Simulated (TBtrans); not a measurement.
# What passes: CO in line between two Pt chains

The transmission of CO in line between two Pt chains, at zero bias (PBE in SIESTA and TBtrans, DZP basis). The grey steps count the channels that the perfect lead has open at each energy, the most that could pass. The atoms stand where they were built, without relaxation. Spin–orbit coupling is left out. Both spins are treated alike.

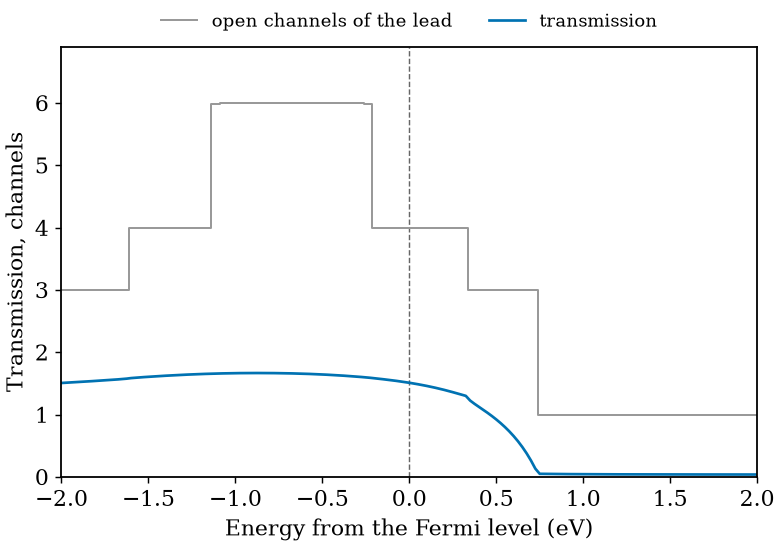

At the Fermi level the lead offers four channels for each spin, of which 1.51 get through. That makes a conductance of 1.51 G₀ (G₀ = 2e²/h). The leads are straight, evenly spaced chains, which a free chain of such atoms needn't be.

Unless a measurement is named, the values are calculated.

Measured cost: 8.4 s on 1 thread of Intel Xeon at 2.70GHz, shared host (TBtrans, transmission, PBE, Pt12CO, 14 atoms, k-mesh 1×1×2, basis DZP, transverse mesh 1×1). The earlier runs whose files it reads are not counted.
